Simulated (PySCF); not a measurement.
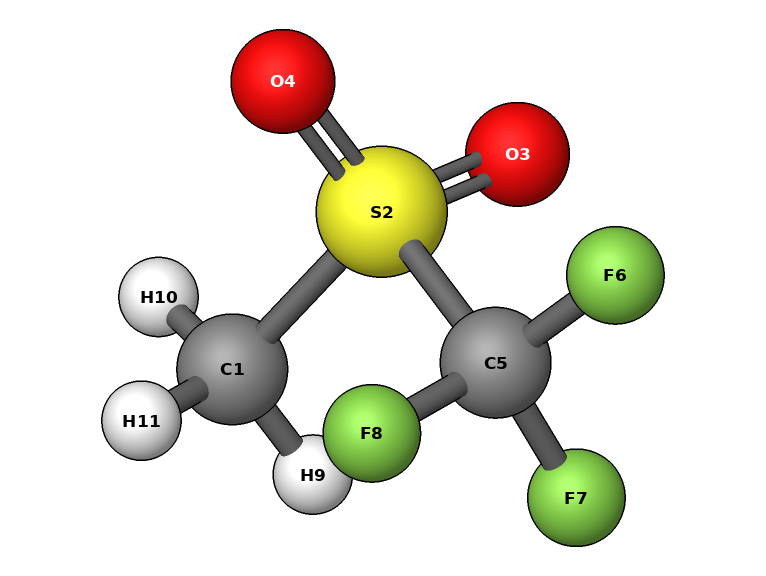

The questions are on isotropic NMR shieldings of the C atoms. The computed structure is the end point of a GFN2-xTB optimisation. No frequency run is at hand to confirm it as a minimum. Properties computed with GIAO PBE0/pcSseg-1 NMR shielding, non-relativistic, gas phase (PySCF 2.14.0).

List the isotropic NMR shieldings of the C atoms.

```
atom  σ (ppm)
  C1    144.8
  C5     55.8
```

Time and hardware: the PBE0/pcSseg-1 NMR shielding run behind this (11 atoms in its input) took 25 s of wall time on one thread (processor not recorded).
